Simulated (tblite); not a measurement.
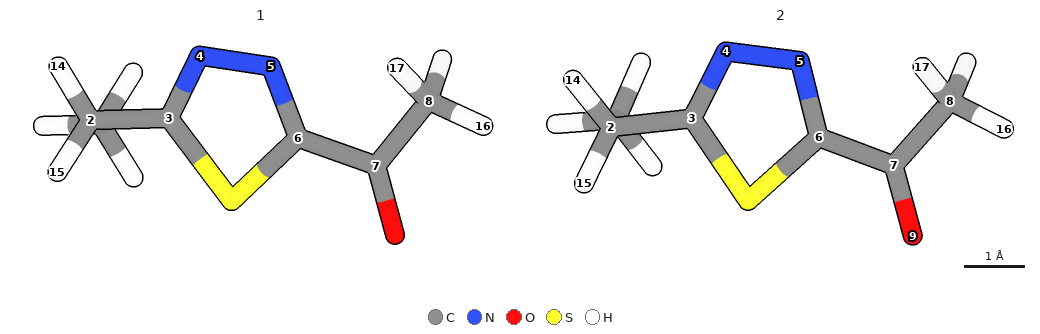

Two geometries of C6H8N2OS, drawn at one scale. One is the start of a relaxation, the other its converged end. The picture is a stick view, seen at a tilt.

All numbers below come from GFN2-xTB geometry optimisation, gas phase (tblite 0.8.0). 

> Which one is relaxed?

Structure 1 is the relaxed one. The energy falls by 0.234 eV in 91 geometry steps. The largest move after the best rigid fit is that of an N atom, 0.32 Å. By element the largest moves are N 0.32 Å, H 0.27 Å, O 0.25 Å, S 0.23 Å, C 0.12 Å. Near-neighbour distances that change, for instance: N–N 1.374 → 1.313 Å, C–S 1.714 → 1.749 Å, C–N 1.326 → 1.293 Å, C–C 1.506 → 1.481 Å. Among the angles between lasting bonds that change: C–C–O 119.6° → 124.6°, C–C–O 124.7° → 121.4°, N–N–C 111.0° → 114.2°. Groups turn about C–C by about 20°. The run took 1.1 s on 1 thread of Intel(R) Xeon(R) Platinum 8259CL CPU @ 2.50GHz (shared host).
